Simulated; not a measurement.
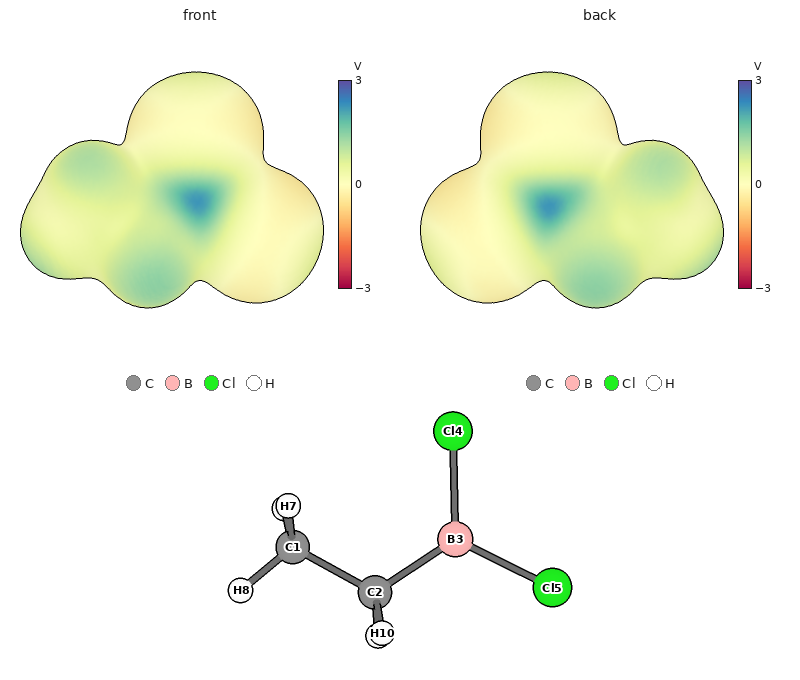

Figure 1: C2H5BCl2. The electrostatic potential painted on the density surface at 0.004 e/bohr³, seen from the front and from behind; the colour scale runs from red (negative) to blue (positive). The bare structure is drawn below in the same view.

Geometry: PBE0-D4/def2-SVP.

Computed with isolated molecule in a Gaussian basis; Kohn-Sham density functional theory, functional PBE0.

```xyz
10

C    -0.5842   -0.6734    0.8980
C     0.4782    0.2085    0.2579
B     0.2978    0.5880   -1.2464
Cl   -1.0566    0.0138   -2.2017
Cl    1.4752    1.6212   -2.0428
H    -0.6702   -1.6400    0.3789
H    -1.5766   -0.1995    0.8589
H    -0.3537   -0.8800    1.9537
H     1.4816   -0.2523    0.3389
H     0.5916    1.1623    0.8075
```

Question: Describe the electrostatic potential map.

Answer: The most negative region (about −0.4 V, or −9 kcal/mol for a unit charge) lies over Cl4 and Cl5, the most positive (about +2.1 V, or +48 kcal/mol for a unit charge) over B3. Cl4 shows a σ-hole: about +0.6 V, or +14 kcal/mol for a unit charge at the tip opposite its bond, against about −0.1 V on its flanks. Cl5 shows a σ-hole: about +0.6 V, or +14 kcal/mol for a unit charge at the tip opposite its bond, against about −0.2 V on its flanks.

Cost: the run behind this (10 atoms in its input) took 7.8 s on 2 threads of Arm Neoverse V2. The command was `dft run input.yaml --threads 2 --pin off --max-ram 5220MiB --events-out events.jsonl --progress --plain --runs-dir runs`. The host was shared with other jobs. The program was a development build.
